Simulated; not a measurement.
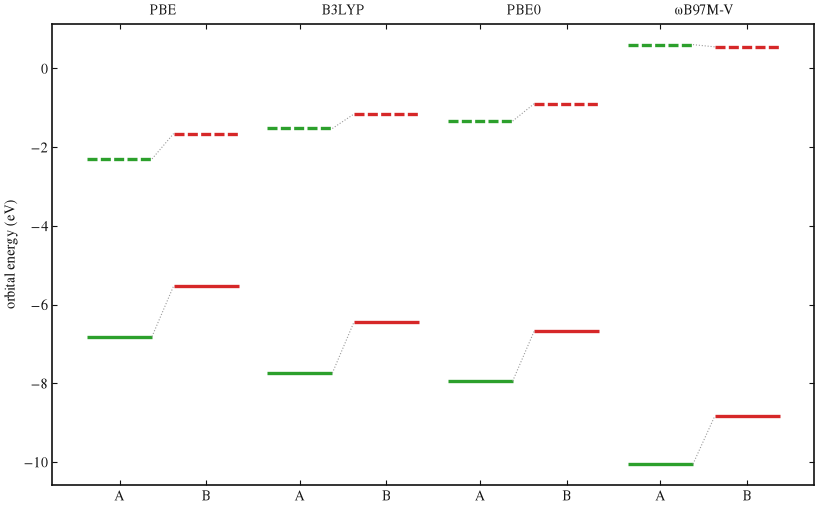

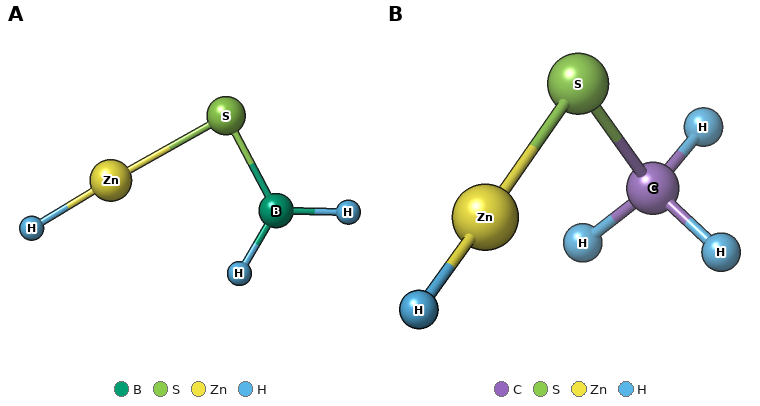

One change: A, ZnBH₃S (SMILES B[S][ZnH]), becomes B, CH₄SZn (SMILES C[S][ZnH]). BH₂ on S is replaced by CH₃. HOMO (solid) and LUMO (dashed) computed in def2-TZVPP at PBE0-D4/def2-TZVP geometries, both minima by their frequencies, gas phase. Empty levels above zero depend strongly on the basis.

Q: What does the change do to HOMO and LUMO?

A: PBE: the HOMO rises by 1.29 eV, the LUMO rises by 0.64 eV, and the separation goes from 4.51 to 3.87 eV. B3LYP: the HOMO rises by 1.30 eV, the LUMO rises by 0.37 eV, and the separation goes from 6.22 to 5.28 eV. PBE0: the HOMO rises by 1.28 eV, the LUMO rises by 0.44 eV, and the separation goes from 6.61 to 5.78 eV. ωB97M-V: the HOMO rises by 1.21 eV, the LUMO falls by 0.06 eV, and the separation goes from 10.66 to 9.39 eV.

Q: Do the functionals agree on the effect?

A: Not on every direction; the HOMO shift lies between 1.21 and 1.30 eV and the LUMO shift between −0.06 and 0.64 eV, while the separations themselves differ by up to 6.1 eV between functionals.
